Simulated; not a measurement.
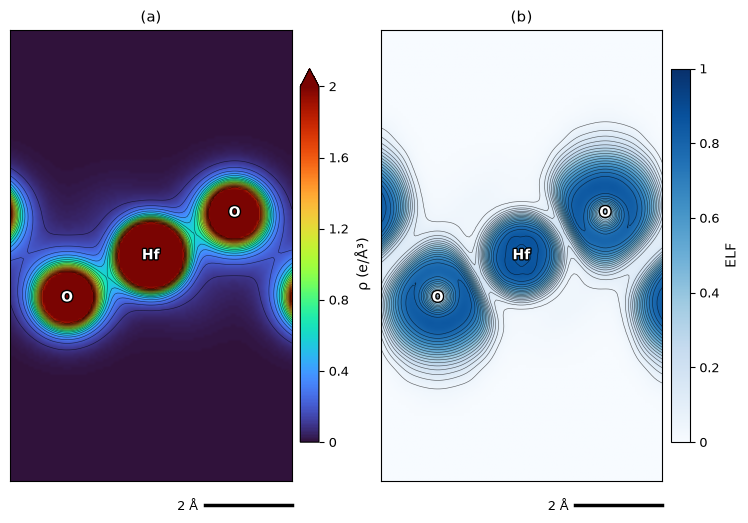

Figure. HfO$_{2}$ (slab). (a) valence pseudo-density; (b) ELF on the (110) plane of the calculation cell, a cut from vacuum to vacuum.

A point of a scan over the structure, not its minimum; not relaxed (largest force 0.6 eV/Å); PAW files of the earlier set (soft_1).

These are results of DFT PBE+D3(BJ), scalar-relativistic, plane waves, PAW, not measurements.

What do the fields say about this system?

Answer. The section cuts through Hf and O sites.
Hf–O (2.15 Å): the density is about 0.61 e/Å³ at the midpoint; the ELF peaks at about 0.80 in the valence shell of O, 0.6 Å from its nucleus, and drops to about 0.20 between the two atoms; no localised pair shows between them.
The density dies away to nearly zero in the vacuum.
The features right at Hf lie inside the PAW spheres, where the map follows smoothed inner orbitals and isn't to be read closely.

Time and hardware: the PBE+D3(BJ) single point behind this (3 atoms in its input) took 8.1 s of wall time on one thread of Arm Neoverse V2, with a peak memory of 0.48 GiB. The host was shared, so the time is rough. The program was a development build.
